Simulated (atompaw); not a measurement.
## Pseudopotential generation for Zr

System: zirconium (Zr, Z = 40), core [Ar] 3d10, reference valence 4s2 4p6 4d2 5s2 5p0, valence charge 12.
Method: PAW (atompaw) potential, PBE, scalar-relativistic, made with atompaw 4.2.0.5.

### Input
```
Zr 40
GGA-PBE scalarrelativistic loggrid 1500 logderivrange -6 5 276
5 5 4 0 0 0
5 1 0
4 2 2
0 0 0
c
c
c
v
v
c
c
v
v
c
v
3
2.60 2.40 2.15 2.40
n
n
y
0.4
n
y
0.25
n
custom polynom2 7 10 vanderbiltortho sinc
4 0 troulliermartins
1.35
2.60
2.40
2.60
2.60
2.60
2.60
```

The lines that ask for output files, and the closing END, are left off the end of the input.

Hardware: 1 CPU thread, shared host.

Launched with:
```bash
atompaw < Zr.input > Zr.log
```

### The program's output
```
 Completed calculations for Zr (AE)

 Exchange-correlation type: GGA, Perdew-Burke-Ernzerhof

 Radial integration grid is logarithmic
 r0 =   2.1400192E-04 h =   8.5600766E-03   n =      1500 rmax =   8.0000000E+01

 Scalar relativistic calculation

 AEatom converged in  34 iterations
   nz     =  40.00
   delta  =       5.565607821416E-16

 All Electron Orbital energies:
  n  l      occupancy      energy
  1  0      2.0000000E+00 -1.3101237E+03
  2  0      2.0000000E+00 -1.8153022E+02
  3  0      2.0000000E+00 -2.9750084E+01
  4  0      2.0000000E+00 -4.0060413E+00
  5  0      2.0000000E+00 -3.2629803E-01
  2  1      6.0000000E+00 -1.6187746E+02
  3  1      6.0000000E+00 -2.3347407E+01
  4  1      6.0000000E+00 -2.3858897E+00
  5  1      0.0000000E+00 -1.0798876E-01
  3  2      1.0000000E+01 -1.2840763E+01
  4  2      2.0000000E+00 -2.6452407E-01

 Total energy
   Total                    :    -7197.06203823013948

 ---
 Completed calculations for Zr (SC)

 Exchange-correlation type: GGA, Perdew-Burke-Ernzerhof

 Radial integration grid is logarithmic
 r0 =   2.1400192E-04 h =   8.5600766E-03   n =      1500 rmax =   8.0000000E+01

 Scalar relativistic calculation

 SCatom converged in   4 iterations
   nz     =  40.00
   delta  =       3.464756156186E-16

 Valence Electron Orbital energies:
  n  l      occupancy      energy
   4  0      2.0000000E+00 -4.0060413E+00
   5  0      2.0000000E+00 -3.2629803E-01
   4  1      6.0000000E+00 -2.3858897E+00
   5  1      0.0000000E+00 -1.0798876E-01
   4  2      2.0000000E+00 -2.6452408E-01

 Total energy
   Total                    :    -7197.06203822959560
   Valence                  :     -306.67254953280127

 PAW parameters:
       lmax =            3
         rc =    2.6062607790047849
        irc =         1100
   rc_shape =    2.4129963562560071
    rc_vloc =    2.1588546810488025
    rc_core =    2.4129963562560071
   Vloc: Norm-conserving Troullier-Martins with l= 4;e=   0.0000E+00
   Projector type: improved polynomial pseudization + Vanderbilt ortho.
   Sinc^2 compensation charge shape zeroed at   2.4130E+00

 Number of basis functions     7
 No.   n  nodes  l      Energy         Cp coeff         Occ
  1    4    3    0   -0.4006041E+01  0.6091028E+00  0.2000000E+01
  2    5    4    0   -0.3262980E+00  0.4438026E+01  0.2000000E+01
  3    4    2    1   -0.2385890E+01  0.4675926E+01  0.6000000E+01
  4    5    3    1   -0.1079888E+00 -0.1498668E+02  0.0000000E+00
  5    4    1    2   -0.2645241E+00 -0.2004997E+02  0.2000000E+01
  6  999    2    2    0.4000000E+00 -0.4987228E-01  0.0000000E+00
  7  999    0    3    0.2500000E+00 -0.1401726E+02  0.0000000E+00

 Eigenvalues of overlap operator (in the basis of projectors):
    1        2.33699212E-02
    2        2.90348714E-01
    3        2.01978234E+00
    4        1.53233513E+02
    5        5.58364196E+02
    6        3.62422858E+03
    7        6.44770960E+04

 Orbital leakage outside PAW augmentation regions
   orb  is_core?  %out_of_sphere
   1 0    T           0.00
   2 0    T           0.00
   3 0    T           0.00
   4 0    F           0.58
   5 0    F          81.00
   2 1    T           0.00
   3 1    T           0.00
   4 1    F           2.22
   5 1    F          94.11
   3 2    T           0.00
   4 2    F          31.24

 Summary of PAW energies
   Total valence energy     :   -306.67294051757312
   Smooth energy            :      0.18126026972809
   One center               :   -306.85420078730118
   Smooth kinetic           :     10.73668103987612
   Vloc energy              :     -9.90452772454918
   Smooth exch-corr         :     -5.65853204326875
   One-center xc            :   -222.12029713785856
```

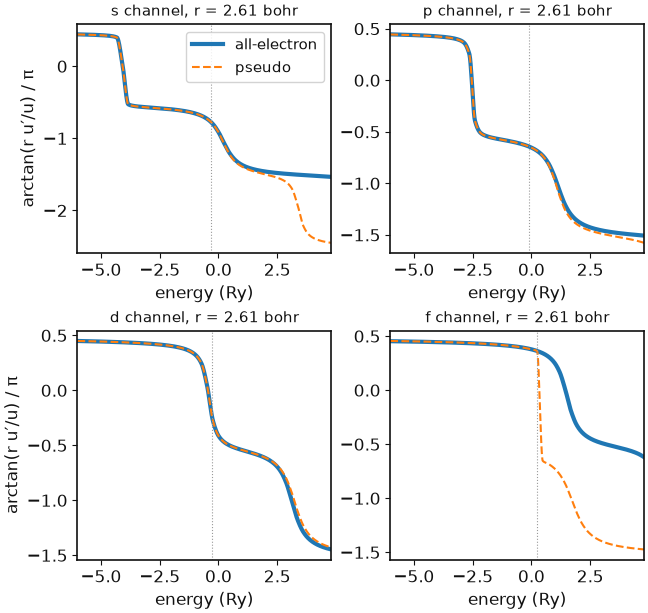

Unwrapped phase arctan(r u′/u) in units of π against energy, all-electron (solid) and pseudo (dashed); the pseudo phase is matched to the all-electron one at the reference energy. Here u = r R(r). A near-vertical step is a level narrower than the spacing of the points behind the curves. The dotted line marks the reference energy of the channel.

- Ghost states: Going away from the reference energies, the phases part by more than π/2 in: s at about 3.4 Ry (above its reference energy, pseudo phase lower); f at about 0.4 Ry (above its reference energy, pseudo phase lower). Such a step is either a state that only one of the two atoms has or an ordinary level shifted in energy. The separate test gives: no ghost state below the valence levels in the s, p, d, f channels.
- First channel to depart above its reference energy: the f channel: its phase error passes 0.05 rad 0.2 Ry above its reference energy, against 0.7 Ry for s.
- Range over which the phases agree within 0.05 rad: s: up to about 0.4 Ry; p: up to about 0.8 Ry; d: up to about 2.6 Ry; f: up to about 0.4 Ry.

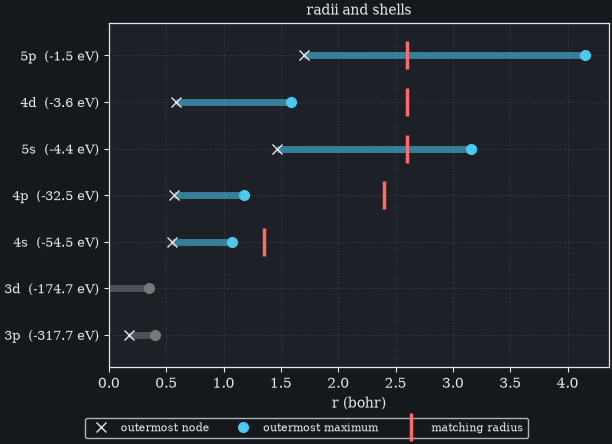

Outer shells of the all-electron reference atom: each bar runs from the outermost node (or the nucleus) to the outermost maximum of u(r); the tick is the radius chosen for the pseudo-wave. Shells without a tick have no pseudo-wave of their own. Levels, nodes and maxima are from ld1.x, scalar-relativistic.

- Radii against the shells: 4s: 1.35 bohr, outside the maximum; 4p: 2.40 bohr, outside the maximum; 5s: 2.60 bohr, between node and maximum; 4d: 2.60 bohr, outside the maximum; 5p: 2.60 bohr, between node and maximum.

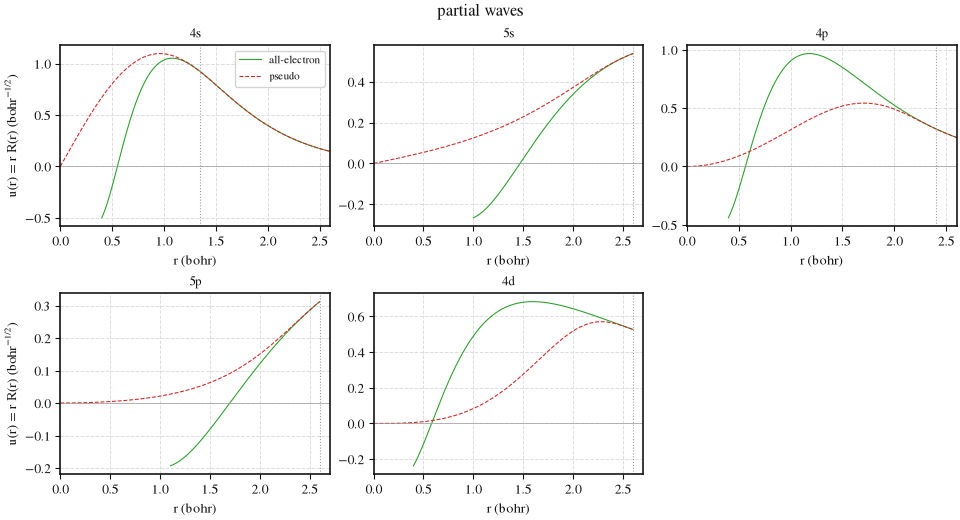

Pseudo-waves (dashed) against the all-electron radial functions (solid). Dotted lines mark the matching radii. The innermost oscillations of some all-electron curves aren't drawn. Pseudo-waves: 4s has no node; 5s has no node; 4p has no node; 5p has no node; 4d has no node. 5s and 5p have no node although a lower shell of the same l is in the valence; a PAW or ultrasoft set allows that, since orthogonality runs through the overlap operator.

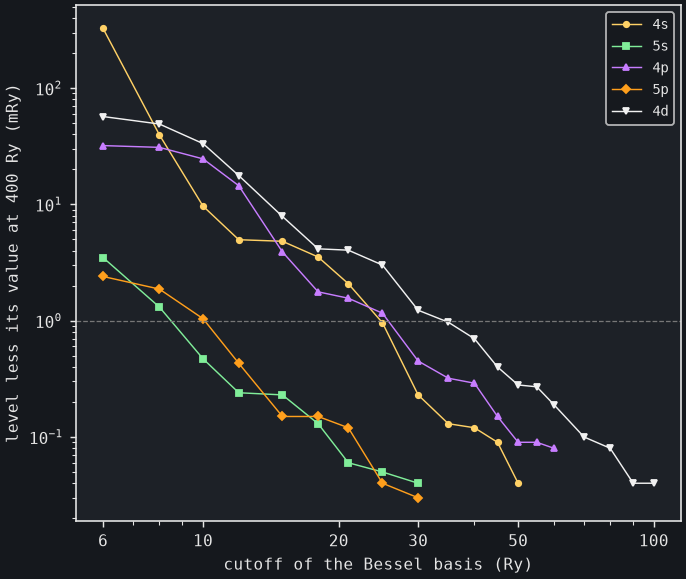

The pseudo-atom Hamiltonian at the reference potential is diagonalised in spherical Bessel functions (20 bohr box) up to the cutoff. Curves: distance of each valence level from its value at 400 Ry.

- Cutoffs for 10 and 1 mRy in the occupation-weighted sum of levels: 30 Ry and 60 Ry, on the ladder of cutoffs that was run.
- Cutoffs from which each level stays within 1 mRy: 4s: 25 Ry; 5s: 10 Ry; 4p: 30 Ry; 5p: 12 Ry; 4d: 35 Ry.

### Results in brief

- outcome: generated
- cutoffs needed: 30 Ry and 60 Ry (the cutoffs, on a coarse ladder, from which the occupation-weighted sum of valence levels, in a spherical-Bessel basis at the reference potential, stays within 10 and 1 mRy of its value at 400 Ry); ghost states and empty shells don't enter this sum
- ghost test: no ghost state below the valence levels in the s, p, d, f channels (spherical-Bessel basis up to 400 Ry, 20 bohr box)
- lowest eigenvalue of the overlap operator S in a Bessel basis (separate test): 0.38 (s channel)
- overlap eigenvalues printed by atompaw (projector basis): 0.0234, 0.29, 2.02, 153, 558, 3.62e+03, 6.45e+04
- share of each valence orbital outside the PAW sphere: 4s 1 %, 5s 81 %, 4p 2 %, 5p 94 %, 4d 31 %
- range over which the phases arctan(r u′/u) at the test radius agree within 0.05 rad (a looser test near the poles than one of phase shifts): s: up to about 0.4 Ry; p: up to about 0.8 Ry; d: up to about 2.6 Ry; f: up to about 0.4 Ry
- valence energy, all-electron and PAW: −306.6725 and −306.6729 Ry
- wall time: 15 s

### Notes

The scattering phases part by more than π/2 and stay apart in s from about 3.4 Ry and f from about 0.4 Ry: a level there is either far displaced or one that only the pseudo-atom has.
